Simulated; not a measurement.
# SnSe (CsCl type): energy and pressure against volume

The task, for SnSe (CsCl type): map energy and pressure against volume.

Method: DFT PBE+D3(BJ), scalar-relativistic, plane waves, PAW.

### 1 Starting point

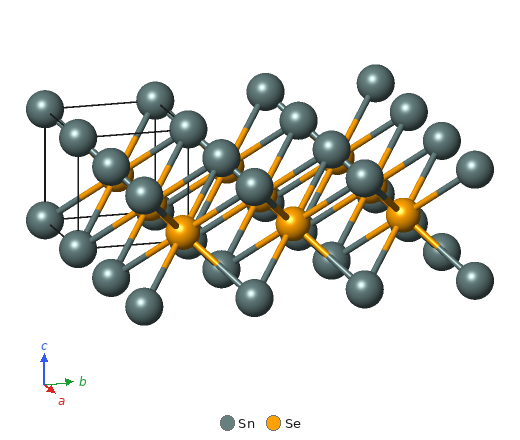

Start, viewed slightly off an axis; tin teal, selenium orange. 3×3×1 cells are drawn. Atoms on the faces are drawn again on the opposite ones.

Structure file:

```
CELL_PARAMETERS angstrom
3.51689 0.00000 0.00000
0.00000 3.51689 0.00000
0.00000 0.00000 3.51689
ATOMIC_POSITIONS crystal
Sn 0.00000 0.00000 0.00000
Se 0.50000 0.50000 0.50000
```

### 2 Volume × 1.35

Contents of input.yaml:

```yaml
crystal:
  lattice:
    - [3.5168869895, 0.0, 0.0]
    - [0.0, 3.5168869895, 0.0]
    - [0.0, 0.0, 3.5168869895]
  atoms:
    - { symbol: Sn, position: [0.0, 0.0, 0.0] }
    - { symbol: Se, position: [0.5, 0.5, 0.5] }
scf:
  occupations: { method: gaussian, width: 0.1 }
output:
  forces: true
  stress: true
  eigenvalues: true
  write_density: true
  write_potential: true
  elf: true
  volumetric_format: npy
hamiltonian:
  xc: pbe
  dispersion: d3bj
basis:
  ecutwfc: 500
kpoints:
  mp_grid: { grid: [20, 20, 20] }
```

On the command line:

```console
dft run input.yaml --threads 1 --pin off --max-ram 2867MiB --backend cpu --events-out ev --progress --plain --runs-dir out
```

The program printed (excerpt; [...] marks lines left out):

```text
[...]
Pseudopotentials: kind: paw
Pseudopotential: Sn, paw, valence charge 14, recommended cutoff 420 eV (normal), Sn.paw
Pseudopotential: Se, paw, valence charge 16, recommended cutoff 420 eV (normal), Se.paw
Functional definition: PBE
[...]
Crystal: 2 atoms, lattice volume = 43.499 Å³
Basis set: ecut = 500 eV, 1141 PW (Γ), exchange–correlation on 54×54×54 points (8 copies of the dense FFT grid, shifted against one another)
Bands: 19, of which v1, the nominal top of the filled ones, is band 15 counted from 1 (14 counted from 0)
Symmetry: 48 space group operations
Space group: Pm-3m (ITA 221), of the structure as read, at distance tolerance 3.5e-5 Å
k-points: 286 of 8000
[...]
SCF iter   1: F=—  HF=-11494.387572 eV  |F-HF|=—  |Δ(HF+E_count)|=         —  Δρ=2.29e-3  dr2=3.08e-3  ethr=1.77e-3  ⟨swp⟩=5.3  Hψ=25846  notcnv=0
[...]
SCF iter   7: F=-11494.386456 eV  HF=-11494.386456 eV  |F-HF|=1.38e-8  |Δ(HF+E_count)|=   2.30e-7  Δρ=1.14e-5  dr2=2.82e-8  ethr=3.33e-10  ⟨swp⟩=8.8  Hψ=37521  notcnv=0
[...]
SCF converged after 7 iterations
Free energy (F): -11494.386456 eV
[...]
E sigma→0 (E₀):  -11494.383480 eV
Entropy (-TS):   -0.005951 eV (-2.976 meV/atom)
Fermi energy:    12.357779 eV
[...]
--- Forces (eV/Å), atoms counted from 1 ---
  atom   1  Sn    -0.00000000    -0.00000000     0.00000000
  atom   2  Se    -0.00000000     0.00000000    -0.00000000
[...]
--- Stress (GPa, compression-positive) ---
        5.533448       0.000000       0.000000
        0.000000       5.533448      -0.000000
        0.000000       0.000000       5.533448
  P = ⅓ Tr σ = 5.5334 GPa (55.334 kbar)
--- Band table (eV; the first three rows and the last of 286) ---
  k-point 0: bands = ["-35.3486", "-35.3486", "-35.3478", "-35.3478", "-35.3478", "-9.3544", "-9.3544", "-9.2412", "-9.2412", "-9.2412", "-2.4677", "6.8697", "9.9759", "9.9759", "9.9759", "16.3505", "16.3505", "19.3043", "19.3043"]
[...]
```

It took 15 s on 1 thread of Intel Xeon at 2.30GHz, shared host; peak memory 0.56 GiB.

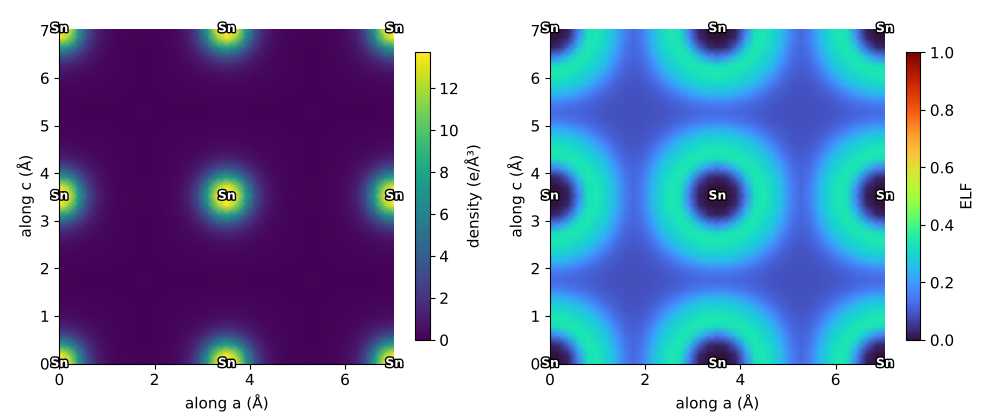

Density (left) and ELF (right) in the ac plane at y = 0.000 (fractional), which holds Sn. Only atoms in the plane are labelled; the density scale stops at 13.71 e/Å³. Both are smooth PAW fields of the valence electrons: close to the nuclei they are not physical.

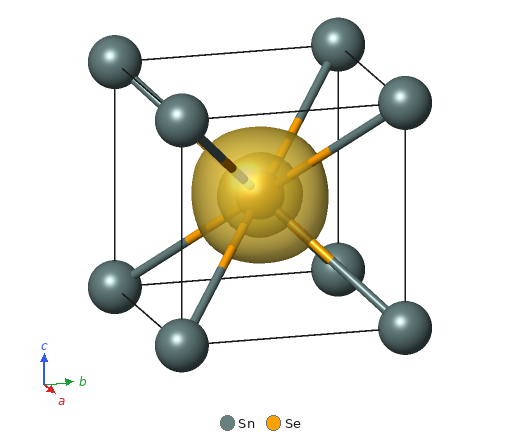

Surface of ELF = 0.73, a little under the main maxima, drawn in one cell.

The highest ELF values outside the cores: 0.79 in the shell around Se, 0.8 Å from Se.

### 3 Volume × 1.25

Contents of input.yaml:

```yaml
crystal:
  lattice:
    - [3.4278133136, 0.0, 0.0]
    - [0.0, 3.4278133136, 0.0]
    - [0.0, 0.0, 3.4278133136]
  atoms:
    - { symbol: Sn, position: [0.0, 0.0, 0.0] }
    - { symbol: Se, position: [0.5, 0.5, 0.5] }
scf:
  occupations: { method: gaussian, width: 0.1 }
output:
  forces: true
  stress: true
  eigenvalues: true
hamiltonian:
  xc: pbe
  dispersion: d3bj
basis:
  ecutwfc: 500
kpoints:
  mp_grid: { grid: [20, 20, 20] }
```

On the command line:

```console
dft run input.yaml --threads 1 --pin off --max-ram 2867MiB --backend cpu --events-out ev --progress --plain --runs-dir out
```

The program printed (excerpt; [...] marks lines left out):

```text
[...]
[... 4 set-up lines as earlier in the session ...]
[...]
Crystal: 2 atoms, lattice volume = 40.276 Å³
Basis set: ecut = 500 eV, 1021 PW (Γ), exchange–correlation on 50×50×50 points (8 copies of the dense FFT grid, shifted against one another)
Bands: 19, of which v1, the nominal top of the filled ones, is band 15 counted from 1 (14 counted from 0)
[... 1 set-up line as earlier in the session ...]
Space group: Pm-3m (ITA 221), of the structure as read, at distance tolerance 3.4e-5 Å
k-points: 286 of 8000
[...]
SCF iter   1: F=—  HF=-11494.210123 eV  |F-HF|=—  |Δ(HF+E_count)|=         —  Δρ=1.98e-3  dr2=1.31e-3  ethr=1.77e-3  ⟨swp⟩=5.2  Hψ=25698  notcnv=0
[...]
SCF iter   7: F=-11494.209595 eV  HF=-11494.209595 eV  |F-HF|=3.03e-9  |Δ(HF+E_count)|=   1.96e-7  Δρ=5.18e-6  dr2=6.62e-9  ethr=3.33e-10  ⟨swp⟩=5.3  Hψ=24475  notcnv=0
[...]
SCF converged after 7 iterations
Free energy (F): -11494.209595 eV
[...]
E sigma→0 (E₀):  -11494.207494 eV
Entropy (-TS):   -0.004201 eV (-2.100 meV/atom)
Fermi energy:    13.835689 eV
[...]
--- Forces (eV/Å), atoms counted from 1 ---
  atom   1  Sn    -0.00000000    -0.00000000    -0.00000000
  atom   2  Se     0.00000000     0.00000000     0.00000000
[...]
--- Stress (GPa, compression-positive) ---
       12.613230       0.000000       0.000000
        0.000000      12.613230       0.000000
        0.000000       0.000000      12.613230
  P = ⅓ Tr σ = 12.6132 GPa (126.132 kbar)
--- Band table (eV; the first three rows and the last of 286) ---
  k-point 0: bands = ["-34.1457", "-34.1457", "-34.1443", "-34.1443", "-34.1443", "-8.0113", "-8.0113", "-7.8670", "-7.8670", "-7.8670", "-1.7476", "8.5279", "11.1168", "11.1168", "11.1168", "17.5522", "17.5522", "21.3462", "21.3462"]
[...]
```

It took 11 s on 1 thread of Intel Xeon at 2.30GHz, shared host; peak memory 0.54 GiB.

### 4 Volume × 1.17

input.yaml, as its differences from that of step 3:

```diff
@@ -2,5 +2,5 @@
   lattice:
-    - [3.4278133136, 0.0, 0.0]
-    - [0.0, 3.4278133136, 0.0]
-    - [0.0, 0.0, 3.4278133136]
+    - [3.3530686421, 0.0, 0.0]
+    - [0.0, 3.3530686421, 0.0]
+    - [0.0, 0.0, 3.3530686421]
   atoms:
```

On the command line:

```console
dft run input.yaml --threads 1 --pin off --max-ram 2867MiB --backend cpu --events-out ev --progress --plain --runs-dir out
```

The program printed (excerpt; [...] marks lines left out):

```text
[...]
SCF converged after 6 iterations
Free energy (F): -11493.942888 eV
[...]
E sigma→0 (E₀):  -11493.940651 eV
Entropy (-TS):   -0.004473 eV (-2.237 meV/atom)
Fermi energy:    15.195583 eV
[...]
--- Forces (eV/Å), atoms counted from 1 ---
  atom   1  Sn    -0.00000000     0.00000000    -0.00000000
  atom   2  Se     0.00000000     0.00000000     0.00000000
[...]
--- Stress (GPa, compression-positive) ---
       20.933155      -0.000000      -0.000000
        0.000000      20.933155       0.000000
        0.000000       0.000000      20.933155
  P = ⅓ Tr σ = 20.9332 GPa (209.332 kbar)
--- Band table (eV; the first three rows and the last of 286) ---
  k-point 0: bands = ["-33.0224", "-33.0224", "-33.0204", "-33.0204", "-33.0204", "-6.8040", "-6.8040", "-6.6260", "-6.6260", "-6.6260", "-1.0926", "10.0738", "12.1725", "12.1725", "12.1725", "18.6596", "18.6596", "23.2286", "23.2286"]
[...]
```

It took 10 s on 1 thread of Intel Xeon at 2.30GHz, shared host; peak memory 0.54 GiB.

### 5 Volume × 1.1

input.yaml, as its differences from that of step 4:

```diff
@@ -2,5 +2,5 @@
   lattice:
-    - [3.3530686421, 0.0, 0.0]
-    - [0.0, 3.3530686421, 0.0]
-    - [0.0, 0.0, 3.3530686421]
+    - [3.2848185554, 0.0, 0.0]
+    - [0.0, 3.2848185554, 0.0]
+    - [0.0, 0.0, 3.2848185554]
   atoms:
@@ -14,2 +14,6 @@
   eigenvalues: true
+  write_density: true
+  write_potential: true
+  elf: true
+  volumetric_format: npy
 hamiltonian:
```

On the command line:

```console
dft run input.yaml --threads 1 --pin off --max-ram 2867MiB --backend cpu --events-out ev --progress --plain --runs-dir out
```

The program printed (excerpt; [...] marks lines left out):

```text
[...]
[... 4 set-up lines as earlier in the session ...]
[...]
Crystal: 2 atoms, lattice volume = 35.443 Å³
Basis set: ecut = 500 eV, 895 PW (Γ), exchange–correlation on 48×48×48 points (8 copies of the dense FFT grid, shifted against one another)
Bands: 19, of which v1, the nominal top of the filled ones, is band 15 counted from 1 (14 counted from 0)
[... 1 set-up line as earlier in the session ...]
Space group: Pm-3m (ITA 221), of the structure as read, at distance tolerance 3.3e-5 Å
k-points: 286 of 8000
[...]
SCF iter   1: F=—  HF=-11493.583751 eV  |F-HF|=—  |Δ(HF+E_count)|=         —  Δρ=2.06e-3  dr2=4.67e-4  ethr=1.77e-3  ⟨swp⟩=5.2  Hψ=25633  notcnv=0
[...]
SCF iter   6: F=-11493.583453 eV  HF=-11493.583453 eV  |F-HF|=2.31e-8  |Δ(HF+E_count)|=   3.00e-7  Δρ=8.51e-6  dr2=1.97e-8  ethr=3.33e-10  ⟨swp⟩=8.9  Hψ=37178  notcnv=0
[...]
SCF converged after 6 iterations
Free energy (F): -11493.583453 eV
[...]
E sigma→0 (E₀):  -11493.581401 eV
Entropy (-TS):   -0.004103 eV (-2.052 meV/atom)
Fermi energy:    16.500824 eV
[...]
--- Forces (eV/Å), atoms counted from 1 ---
  atom   1  Sn    -0.00000000    -0.00000000     0.00000000
  atom   2  Se    -0.00000000    -0.00000000     0.00000000
[...]
--- Stress (GPa, compression-positive) ---
       30.603724      -0.000000       0.000000
        0.000000      30.603724       0.000000
        0.000000       0.000000      30.603724
  P = ⅓ Tr σ = 30.6037 GPa (306.037 kbar)
--- Band table (eV; the first three rows and the last of 286) ---
  k-point 0: bands = ["-31.9211", "-31.9211", "-31.9181", "-31.9181", "-31.9181", "-5.6283", "-5.6283", "-5.4122", "-5.4122", "-5.4122", "-0.4567", "11.6208", "13.2166", "13.2166", "13.2166", "19.7579", "19.7579", "25.0956", "25.0956"]
[...]
```

Wall time 13 s (1 thread of Intel Xeon at 2.30GHz, shared host); peak memory 0.52 GiB.

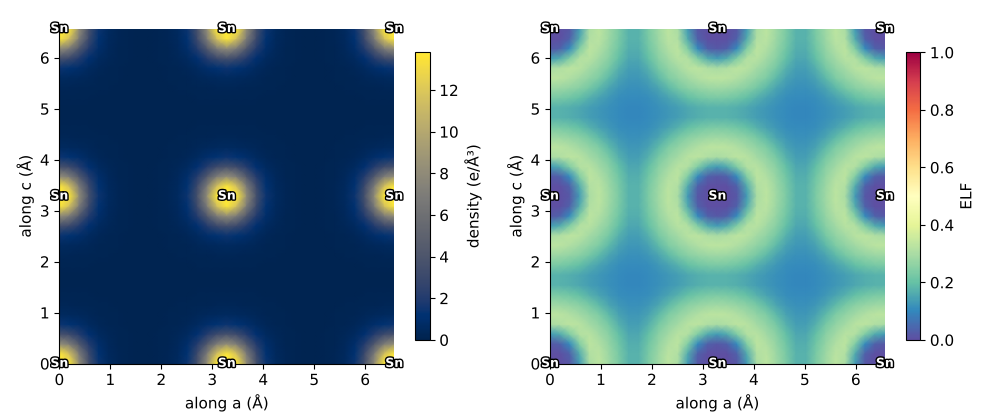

Density (left) and ELF (right) in the ac plane at y = 0.000 (fractional), which holds Sn. Only atoms in the plane are labelled; the density scale stops at 13.81 e/Å³. Both are smooth PAW fields of the valence electrons: close to the nuclei they are not physical.

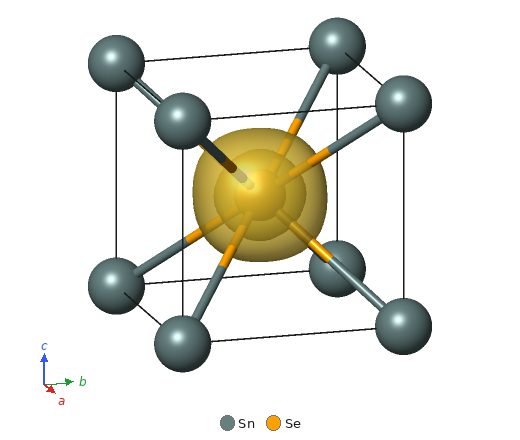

Surface of ELF = 0.73, a little under the main maxima, drawn in one cell.

The highest ELF values outside the cores: 0.79 in the shell around Se, 0.8 Å from Se.

### 6 Volume × 1.05

Contents of input.yaml:

```yaml
crystal:
  lattice:
    - [3.234274847, 0.0, 0.0]
    - [0.0, 3.234274847, 0.0]
    - [0.0, 0.0, 3.234274847]
  atoms:
    - { symbol: Sn, position: [0.0, 0.0, 0.0] }
    - { symbol: Se, position: [0.5, 0.5, 0.5] }
scf:
  occupations: { method: gaussian, width: 0.1 }
output:
  forces: true
  stress: true
  eigenvalues: true
hamiltonian:
  xc: pbe
  dispersion: d3bj
basis:
  ecutwfc: 500
kpoints:
  mp_grid: { grid: [20, 20, 20] }
```

On the command line:

```console
dft run input.yaml --threads 1 --pin off --max-ram 2867MiB --backend cpu --events-out ev --progress --plain --runs-dir out
```

The program printed (excerpt; [...] marks lines left out):

```text
[...]
SCF converged after 7 iterations
Free energy (F): -11493.232394 eV
[...]
E sigma→0 (E₀):  -11493.230818 eV
Entropy (-TS):   -0.003153 eV (-1.576 meV/atom)
Fermi energy:    17.530206 eV
[...]
--- Forces (eV/Å), atoms counted from 1 ---
  atom   1  Sn     0.00000000    -0.00000000     0.00000000
  atom   2  Se     0.00000000    -0.00000000    -0.00000000
[...]
--- Stress (GPa, compression-positive) ---
       39.565731       0.000000       0.000000
        0.000000      39.565731       0.000000
        0.000000       0.000000      39.565731
  P = ⅓ Tr σ = 39.5657 GPa (395.657 kbar)
--- Band table (eV; the first three rows and the last of 286) ---
  k-point 0: bands = ["-31.0415", "-31.0415", "-31.0378", "-31.0378", "-31.0378", "-4.7119", "-4.7119", "-4.4618", "-4.4618", "-4.4618", "0.0445", "12.8597", "14.0477", "14.0477", "14.0477", "20.6318", "20.6318", "26.5793", "26.5793"]
[...]
```

Run time: 9.3 s. Hardware: 1 thread of Intel Xeon at 2.30GHz, shared host; peak memory 0.53 GiB.

### 7 Volume × 1.0

input.yaml, as its differences from that of step 6:

```diff
@@ -2,5 +2,5 @@
   lattice:
-    - [3.234274847, 0.0, 0.0]
-    - [0.0, 3.234274847, 0.0]
-    - [0.0, 0.0, 3.234274847]
+    - [3.1821, 0.0, 0.0]
+    - [0.0, 3.1821, 0.0]
+    - [0.0, 0.0, 3.1821]
   atoms:
```

On the command line:

```console
dft run input.yaml --threads 1 --pin off --max-ram 2867MiB --backend cpu --events-out ev --progress --plain --runs-dir out
```

The program printed (excerpt; [...] marks lines left out):

```text
[...]
[... 4 set-up lines as earlier in the session ...]
[...]
Crystal: 2 atoms, lattice volume = 32.221 Å³
Basis set: ecut = 500 eV, 799 PW (Γ), exchange–correlation on 48×48×48 points (8 copies of the dense FFT grid, shifted against one another)
Bands: 19, of which v1, the nominal top of the filled ones, is band 15 counted from 1 (14 counted from 0)
[... 1 set-up line as earlier in the session ...]
Space group: Pm-3m (ITA 221), of the structure as read, at distance tolerance 3.2e-5 Å
k-points: 286 of 8000
[...]
SCF iter   1: F=—  HF=-11492.780063 eV  |F-HF|=—  |Δ(HF+E_count)|=         —  Δρ=3.07e-3  dr2=1.26e-3  ethr=1.77e-3  ⟨swp⟩=5.2  Hψ=25745  notcnv=0
[...]
SCF iter   7: F=-11492.779387 eV  HF=-11492.779387 eV  |F-HF|=9.61e-8  |Δ(HF+E_count)|=   4.90e-7  Δρ=1.87e-5  dr2=6.58e-8  ethr=3.33e-10  ⟨swp⟩=3.4  Hψ=21931  notcnv=0
[...]
SCF converged after 7 iterations
Free energy (F): -11492.779387 eV
[...]
E sigma→0 (E₀):  -11492.778378 eV
Entropy (-TS):   -0.002019 eV (-1.009 meV/atom)
Fermi energy:    18.651698 eV
[...]
--- Forces (eV/Å), atoms counted from 1 ---
  atom   1  Sn    -0.00000000    -0.00000000     0.00000000
  atom   2  Se     0.00000000    -0.00000000    -0.00000000
[...]
--- Stress (GPa, compression-positive) ---
       51.017437       0.000000       0.000000
       -0.000000      51.017437      -0.000000
        0.000000      -0.000000      51.017437
  P = ⅓ Tr σ = 51.0174 GPa (510.174 kbar)
--- Band table (eV; the first three rows and the last of 286) ---
  k-point 0: bands = ["-30.0632", "-30.0632", "-30.0585", "-30.0585", "-30.0585", "-3.7245", "-3.7245", "-3.4331", "-3.4331", "-3.4331", "0.5931", "14.2304", "14.9634", "14.9634", "14.9634", "21.5931", "21.5931", "28.2098", "28.2098"]
[...]
```

Run time: 9.2 s. Hardware: 1 thread of Intel Xeon at 2.30GHz, shared host; peak memory 0.52 GiB.

### 8 Volume × 0.96

input.yaml, as its differences from that of step 7:

```diff
@@ -2,5 +2,5 @@
   lattice:
-    - [3.1821, 0.0, 0.0]
-    - [0.0, 3.1821, 0.0]
-    - [0.0, 0.0, 3.1821]
+    - [3.1390933767, 0.0, 0.0]
+    - [0.0, 3.1390933767, 0.0]
+    - [0.0, 0.0, 3.1390933767]
   atoms:
@@ -14,2 +14,6 @@
   eigenvalues: true
+  write_density: true
+  write_potential: true
+  elf: true
+  volumetric_format: npy
 hamiltonian:
```

On the command line:

```console
dft run input.yaml --threads 1 --pin off --max-ram 2867MiB --backend cpu --events-out ev --progress --plain --runs-dir out
```

The program printed (excerpt; [...] marks lines left out):

```text
[...]
[... 4 set-up lines as earlier in the session ...]
[...]
Crystal: 2 atoms, lattice volume = 30.932 Å³
Basis set: ecut = 500 eV, 751 PW (Γ), exchange–correlation on 48×48×48 points (8 copies of the dense FFT grid, shifted against one another)
Bands: 19, of which v1, the nominal top of the filled ones, is band 15 counted from 1 (14 counted from 0)
[... 1 set-up line as earlier in the session ...]
Space group: Pm-3m (ITA 221), of the structure as read, at distance tolerance 3.1e-5 Å
k-points: 286 of 8000
[...]
SCF iter   1: F=—  HF=-11492.325463 eV  |F-HF|=—  |Δ(HF+E_count)|=         —  Δρ=3.57e-3  dr2=1.85e-3  ethr=1.77e-3  ⟨swp⟩=5.2  Hψ=25703  notcnv=0
[...]
SCF iter   7: F=-11492.324425 eV  HF=-11492.324425 eV  |F-HF|=2.79e-8  |Δ(HF+E_count)|=   2.94e-7  Δρ=8.18e-6  dr2=1.30e-8  ethr=3.33e-10  ⟨swp⟩=8.8  Hψ=41100  notcnv=0
[...]
SCF converged after 7 iterations
Free energy (F): -11492.324425 eV
[...]
E sigma→0 (E₀):  -11492.323387 eV
Entropy (-TS):   -0.002076 eV (-1.038 meV/atom)
Fermi energy:    19.633943 eV
[...]
--- Forces (eV/Å), atoms counted from 1 ---
  atom   1  Sn    -0.00000000    -0.00000000     0.00000000
  atom   2  Se     0.00000000     0.00000000    -0.00000000
[...]
--- Stress (GPa, compression-positive) ---
       62.451553       0.000000       0.000000
        0.000000      62.451553       0.000000
        0.000000       0.000000      62.451553
  P = ⅓ Tr σ = 62.4516 GPa (624.516 kbar)
--- Band table (eV; the first three rows and the last of 286) ---
  k-point 0: bands = ["-29.2031", "-29.2031", "-29.1975", "-29.1975", "-29.1975", "-2.8761", "-2.8761", "-2.5452", "-2.5452", "-2.5452", "1.0699", "15.4354", "15.7644", "15.7644", "15.7644", "22.4345", "22.4345", "29.6345", "29.6345"]
[...]
```

Wall time 10 s (1 thread of Intel Xeon at 2.30GHz, shared host); peak memory 0.52 GiB.

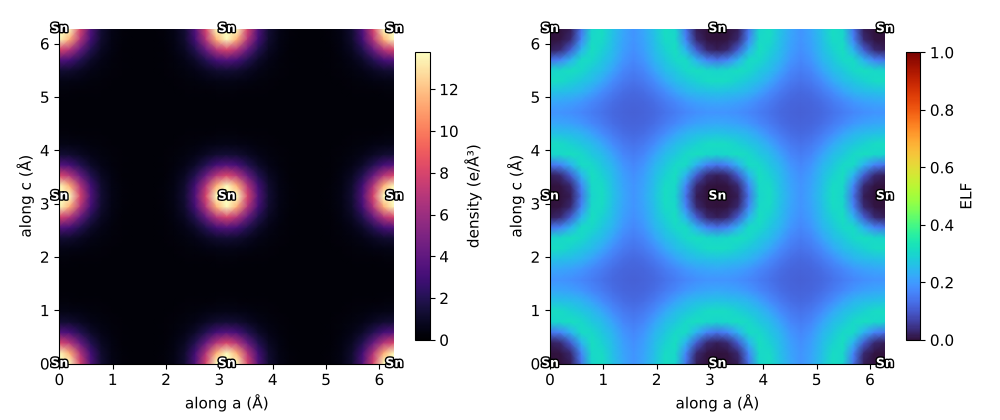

Density (left) and ELF (right) in the ac plane at y = 0.000 (fractional), which holds Sn. Only atoms in the plane are labelled; the density scale stops at 13.77 e/Å³. Both are smooth PAW fields of the valence electrons: close to the nuclei they are not physical.

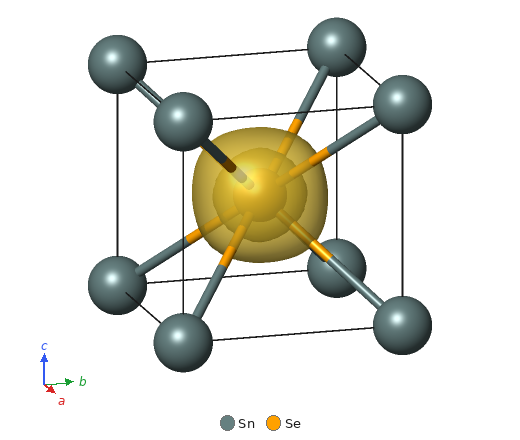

Surface of ELF = 0.72, a little under the main maxima, drawn in one cell.

The highest ELF values outside the cores: 0.78 in the shell around Se, 0.8 Å from Se.

### 9 Energy and pressure against volume

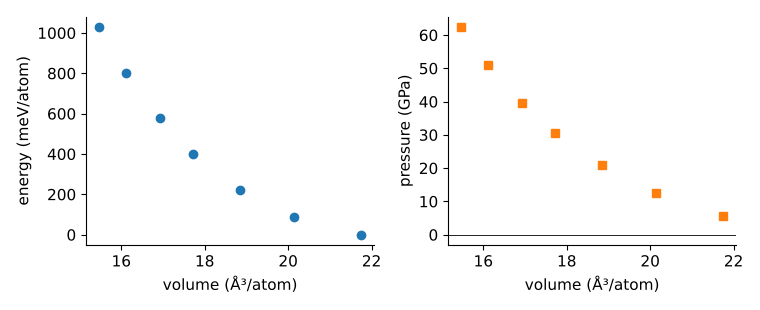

Energy and pressure against volume.

### 10 The runs side by side

```
step  volume (Å³/atom)  pressure (GPa)  energy above the lowest (meV/atom)  gap on the mesh (eV)   time
   2             21.75             5.5                                 0.0                  0.00   15 s
   3             20.14            12.6                                88.0                  0.00   11 s
   4             18.85            20.9                               221.4                  0.00   10 s
   5             17.72            30.6                               401.0                  0.00   13 s
   6             16.92            39.6                               576.3                  0.00  9.3 s
   7             16.11            51.0                               802.6                  0.00  9.2 s
   8             15.47            62.5                              1030.0                  0.00   10 s
```

The minimum isn't bracketed, so no modulus is quoted.
